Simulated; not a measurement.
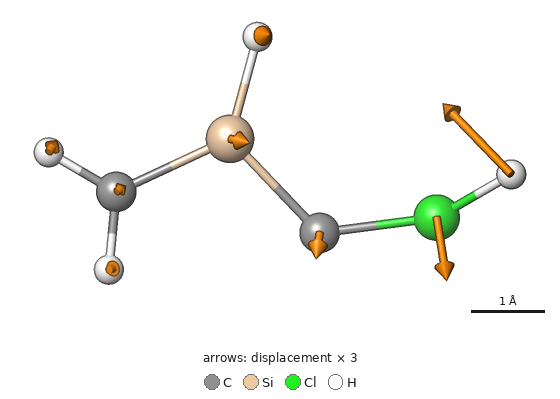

A relaxation of C2H4ClSi (charge +1). The starting structure is drawn; orange arrows show the displacements, 3 times their true length. The two geometries are superimposed by the best rigid fit.

A ball-and-stick model, seen at a tilt.



Computed with RKS PBE-D4/def2-SVP. (force threshold 0.03 eV/Å; at most 250 steps)

What did the optimiser do to the structure, and how much energy did it gain?

An H atom moves most after the best rigid fit: 0.54 Å. Largest moves by element: H 0.54 Å, Cl 0.34 Å, C 0.15 Å, Si 0.12 Å. Among the contacts that change: Cl–H 1.330 → 1.402 Å, C–Cl 1.637 → 1.689 Å, C–Si 1.740 → 1.768 Å, H–Si 1.467 → 1.492 Å. Among the angles between lasting bonds that change: C–Cl–H 145.3° → 120.1°, C–Si–H 121.4° → 128.1°, C–Si–H 130.0° → 126.3°. Among other motions, groups turn about C–Cl by about 50°. Over 8 geometry steps the energy falls by 22.8 kcal/mol. The largest force component goes from 3.1 to 0.016 eV/Å.

The run behind this (8 atoms in its input) needed 6 s (wall time) on 2 threads of AMD EPYC 9B45. Command: `dft run in.yaml --threads 2 --pin off --events-out ev --progress --plain --max-ram 4352MiB`. The host was shared, and the program was a development build.
